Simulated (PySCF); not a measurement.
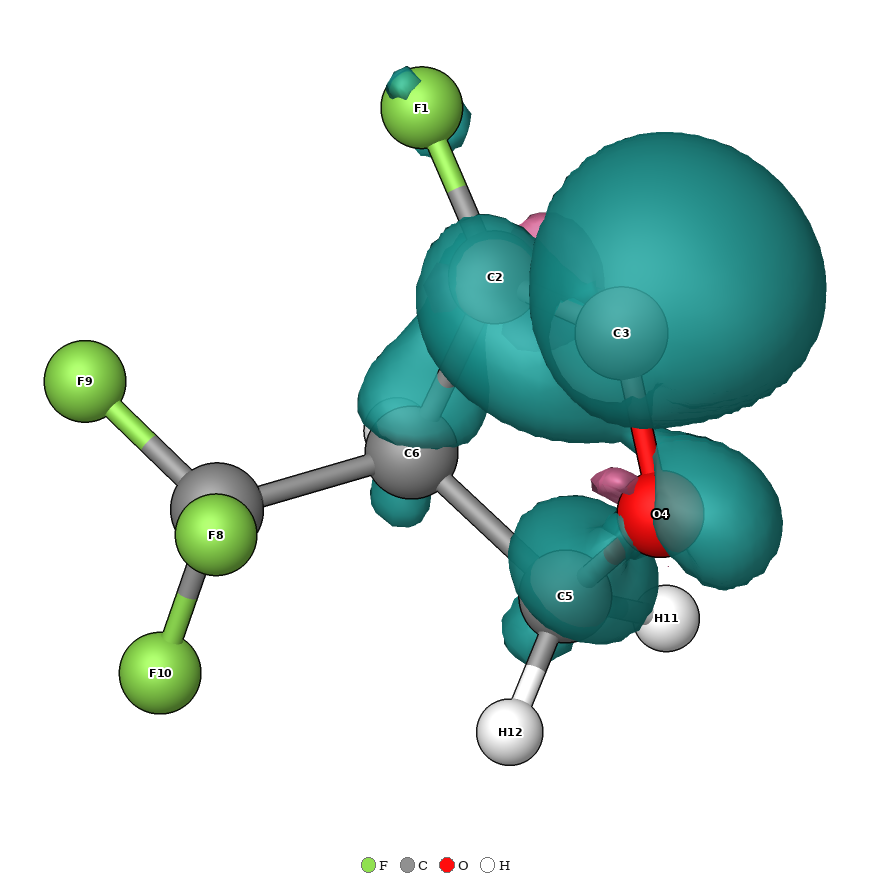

Figure 1: C₅H₃F₄O (SMILES FC1=[C]OC[C@H]1C(F)(F)F) (doublet). Isosurfaces of the spin density (α minus β) at +0.02 (teal) and −0.02 e/Å³ (pink), seen across its widest extent.

Geometry: GFN2-xTB.

Theory: PySCF 2.14.0, density-fitted response routines, UKS B3LYP, pcH-1 on C F H O, non-relativistic, mean-field spin-orbit, GIAO.

```yaml
atoms:
  - { symbol: F, position_ang: [0.0348, 1.6577, 1.9957] }
  - { symbol: C, position_ang: [-0.5068, 1.0563, 0.9469] }
  - { symbol: C, position_ang: [-1.3920, 1.5287, 0.0513] }
  - { symbol: O, position_ang: [-1.7035, 0.6559, -0.8764] }
  - { symbol: C, position_ang: [-1.0726, -0.6088, -0.5865] }
  - { symbol: C, position_ang: [0.0329, -0.2801, 0.4361] }
  - { symbol: C, position_ang: [1.4130, -0.1879, -0.2186] }
  - { symbol: F, position_ang: [1.4482, 0.6998, -1.2159] }
  - { symbol: F, position_ang: [2.3643, 0.1512, 0.6522] }
  - { symbol: F, position_ang: [1.7724, -1.3724, -0.7464] }
  - { symbol: H, position_ang: [-1.8112, -1.3026, -0.1740] }
  - { symbol: H, position_ang: [-0.6959, -0.9951, -1.5351] }
  - { symbol: H, position_ang: [0.1120, -1.0020, 1.2529] }
```

**Describe the spin distribution.**

The unpaired spin (1 electron) lies mostly on C3 (about 0.7), O4 (about 0.1) and C2 (about 0.1), in electrons by Hirshfeld's partition.

Cost: the PySCF run behind this (13 atoms in its input) took 92 s on one thread of Arm Neoverse V1, with a peak memory of 1 GiB. The host was shared with other jobs.
